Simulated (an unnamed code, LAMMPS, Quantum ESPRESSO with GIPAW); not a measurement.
# A simulated 17O 3Q-MAS spectrum of Si15F4O28

The model is an amorphous fluorine-doped silica of 47 atoms, Si15F4O28, relaxed by DFT; shifts by GIPAW (PBE, against liquid water), field gradients by PAW. The triple-quantum MAS spectrum is simulated at 20 T (115.5 MHz, spin 5/2), sheared, with both axes in ppm so that δ_F1 = δ_iso − (10/17) δ_QIS and the centre of gravity δ_F2 = δ_iso + δ_QIS.

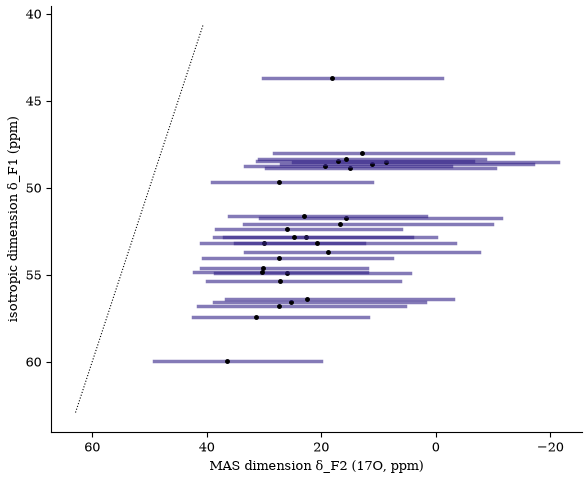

Each bar is the ridge of one atom, or of like atoms, drawn over its width; the dot is its centre of gravity, and the dotted line is δ_F1 = δ_F2.

```tsv
ridge	atoms	δ_F1 (ppm)	δ_F2 (ppm)
1	1	59.94	36.46
2	1	57.42	31.35
3	1	56.77	27.38
4	1	56.56	25.24
5	1	56.38	22.53
6	1	55.35	27.25
7	1	54.90	26.04
8	1	54.85	30.29
9	1	54.62	30.19
10	1	54.01	27.39
11	1	53.67	18.76
12	1	53.18	29.99
13	1	53.17	20.77
14	1	52.86	22.66
15	1	52.80	24.80
16	1	52.36	25.90
17	1	52.08	16.72
18	1	51.76	15.75
19	1	51.62	23.05
20	1	49.68	27.32
21	1	48.84	14.94
22	1	48.76	19.34
23	1	48.61	11.14
24	1	48.49	8.76
25	1	48.45	17.05
26	1	48.36	15.76
27	1	48.01	12.84
28	1	43.67	18.13
```

**Question.** Find δ_iso and P_Q for each ridge.

δ_iso = (17 δ_F1 + 10 δ_F2) / 27 and δ_QIS = (17/27)(δ_F2 − δ_F1) = −6000 (P_Q/ν0)² ppm, with P_Q = |C_Q| (1 + η²/3)^½.

```tsv
ridge	δ_iso (ppm)	P_Q (MHz)	surroundings in the model	mean bond (Å)	bridge angle (°)
1	51.2	5.73	bridging Si-O-Si	1.624	127
2	47.8	6.04	bridging Si-O-Si	1.620	143
3	45.9	6.41	bridging Si-O-Si	1.634	140
4	45.0	6.62	bridging Si-O-Si	1.634	157
5	43.8	6.88	bridging Si-O-Si	1.638	144
6	44.9	6.27	bridging Si-O-Si	1.638	140
7	44.2	6.36	bridging Si-O-Si	1.619	150
8	45.8	5.86	bridging Si-O-Si	1.626	137
9	45.6	5.85	bridging Si-O-Si	1.611	148
10	44.2	6.10	bridging Si-O-Si	1.639	131
11	40.7	6.99	bridging Si-O-Si	1.628	168
12	44.6	5.70	bridging Si-O-Si	1.614	140
13	41.2	6.73	bridging Si-O-Si	1.625	152
14	41.7	6.50	bridging Si-O-Si	1.636	140
15	42.4	6.26	bridging Si-O-Si	1.638	133
16	42.6	6.08	bridging Si-O-Si	1.622	142
17	39.0	7.03	bridging Si-O-Si	1.641	140
18	38.4	7.10	bridging Si-O-Si	1.649	144
19	41.0	6.32	bridging Si-O-Si	1.635	137
20	41.4	5.59	bridging Si-O-Si	1.621	131
21	36.3	6.89	bridging Si-O-Si	1.633	157
22	37.9	6.42	bridging Si-O-Si	1.634	142
23	34.7	7.24	bridging Si-O-Si	1.628	162
24	33.8	7.46	bridging Si-O-Si	1.637	162
25	36.8	6.63	bridging Si-O-Si	1.619	161
26	36.3	6.75	bridging Si-O-Si	1.649	135
27	35.0	7.02	bridging Si-O-Si	1.635	154
28	34.2	5.98	bridging Si-O-Si	1.623	139
```

The last columns come from the model and can't be read from the spectrum alone. The shares of structural units belong to this one small cell, cooled at 50 K/ps, and are not those of a real glass. In tests on four oxide crystals this set-up gave field gradients 4 to 9 % above those of a second PAW code at oxygen, and 6 % below at Al in corundum. The response used a single k-point, (¼, ¼, ¼). In tests on three oxide cells of about 25 atoms that left errors of 1 to 3.5 ppm on Si and Al, under 1 ppm on B, Li and H and 5 to 12 ppm on O (r.m.s., against a shifted 2×2×2 mesh); other nuclei were not tested. Spans missed by up to 10 ppm on Si and Al and by tens of ppm on O, so none are given for anions. The reference line of 17O has a scatter of 5.0 ppm. gipaw.x counted a few levels as not converged, no more than the empty bands of the run.

Wall times in the study that this comes from, which may hold more runs than are used here (PBE, Si15O28F4, 47 atoms), on shared hosts:

| program | run | k-mesh | cutoff | hardware | wall time |
| --- | --- | --- | --- | --- | --- |
| unnamed code | SCF and fields at the nuclei | 2×2×2 | 420 eV | 8 threads of Arm Neoverse N1 | 28 s |

Each time is that of one step. Some steps read the files of earlier runs, which need not all be listed here.

[Logs are printed without paths, hosts, clocks, repeated set-up lines and the standing remarks that a program may print on its own settings, such as how far it seeks lower states.]

[Hosts, paths, dates, database ids (printed as entryN), source tags and the programs' standing remarks are cut or masked in the printed files.]

[Where a shifted k mesh is named, it is that of the shielding runs; field gradients and relaxations by the unnamed code can have run on the unshifted mesh.]

[This study's Quantum ESPRESSO runs used a patched development version (8.0dev).]
